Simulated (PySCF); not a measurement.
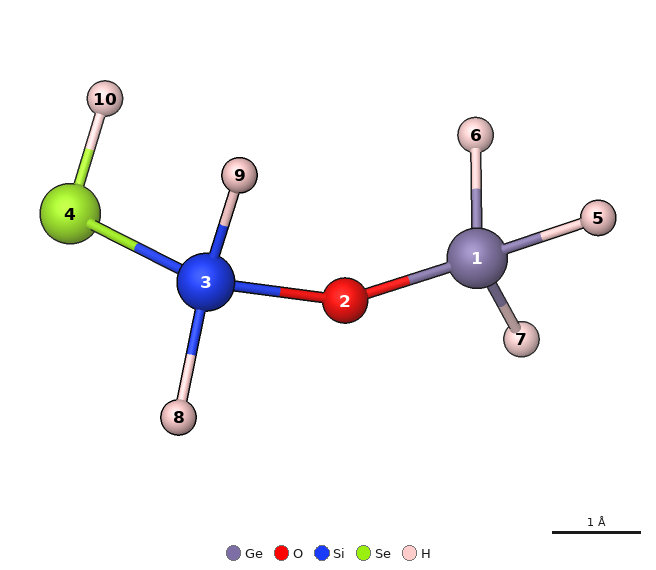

Atoms carry their numbers in the input. Geometry: a frame of a GFN2-xTB molecular-dynamics simulation, not a minimum.

Give the bond lengths.

```json
{"bond": "Ge1–O2", "length (Å)": "1.647"}
{"bond": "Ge1–H5", "length (Å)": "1.568"}
{"bond": "Ge1–H6", "length (Å)": "1.589"}
{"bond": "Ge1–H7", "length (Å)": "1.545"}
{"bond": "O2–Si3", "length (Å)": "1.690"}
{"bond": "Si3–Se4", "length (Å)": "2.318"}
{"bond": "Si3–H8", "length (Å)": "1.584"}
{"bond": "Si3–H9", "length (Å)": "1.374"}
{"bond": "Se4–H10", "length (Å)": "1.395"}
```

Run time: the PBE0/pcSseg-1 NMR shielding run behind this (10 atoms in its input) took 45 s on one thread (processor not recorded).
